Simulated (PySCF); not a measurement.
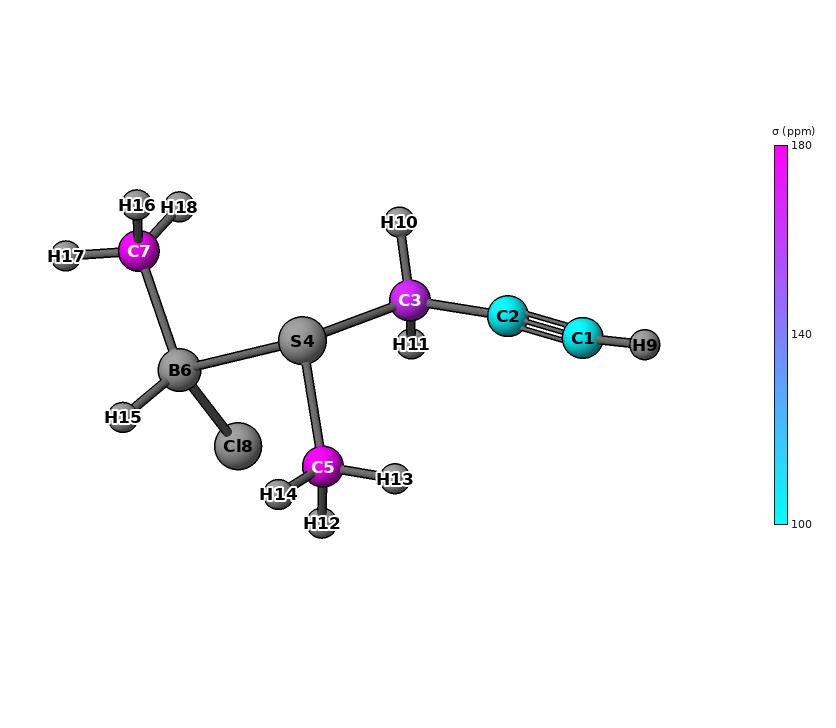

Atoms are coloured by their isotropic NMR shieldings (C only, the others grey). Geometry: a frame of a GFN2-xTB molecular-dynamics simulation, not a minimum. Method: GIAO PBE0/pcSseg-1 NMR shielding, non-relativistic, gas phase (PySCF 2.14.0).

Q: Which C atom is the most shielded (lowest chemical shift)?

A: C5 (178.3 ppm).

Q: Which C atom is the least shielded (highest chemical shift)?

A: C1 (102.3 ppm).

Q: How wide is the range of C shifts?

A: 76.0 ppm.

List the isotropic NMR shieldings of the C atoms.

```
atom  σ (ppm)
  C1    102.3
  C2    103.4
  C3    166.4
  C5    178.3
  C7    176.3
```

Run time: the PBE0/pcSseg-1 NMR shielding run behind this (18 atoms in its input) needed 76 s of wall time on one thread (processor not recorded).
